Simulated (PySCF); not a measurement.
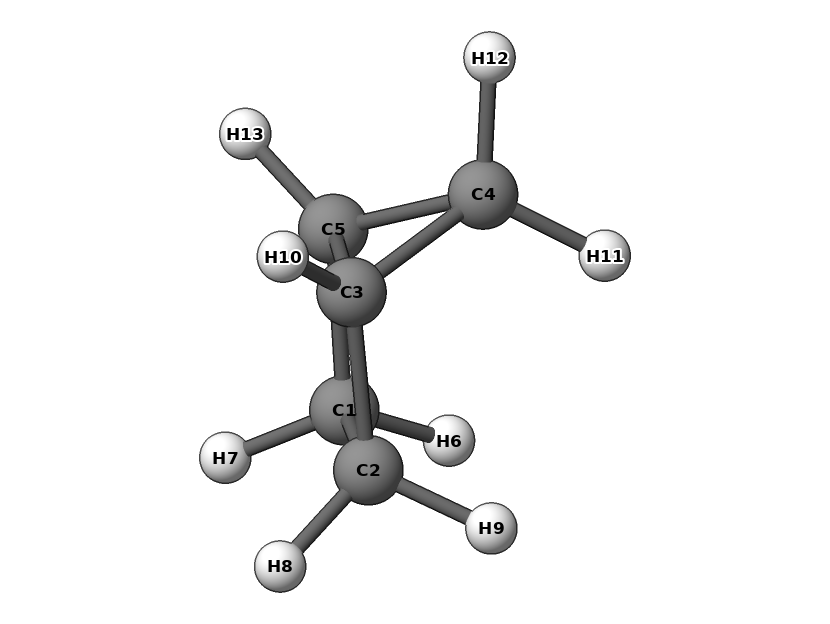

The questions are on isotropic NMR shieldings of the C atoms. Geometry: a frame of a GFN2-xTB molecular-dynamics simulation, not a minimum. Properties computed with GIAO PBE0/pcSseg-1 NMR shielding, non-relativistic, gas phase (PySCF 2.14.0).

Q: Which C atom is the most shielded (lowest chemical shift)?

A: C3 (173.6 ppm).

Q: Which C atom is the least shielded (highest chemical shift)?

A: C4 (160.2 ppm).

Q: How wide is the range of C shifts?

A: 13.4 ppm.

Give the isotropic NMR shieldings of the C atoms atom by atom.

| atom | σ (ppm) |
| --- | --- |
| C1 | 160.6 |
| C2 | 161.2 |
| C3 | 173.6 |
| C4 | 160.2 |
| C5 | 169.6 |

The PBE0/pcSseg-1 NMR shielding run behind this (13 atoms in its input) needed 26 s on one thread (processor not recorded).
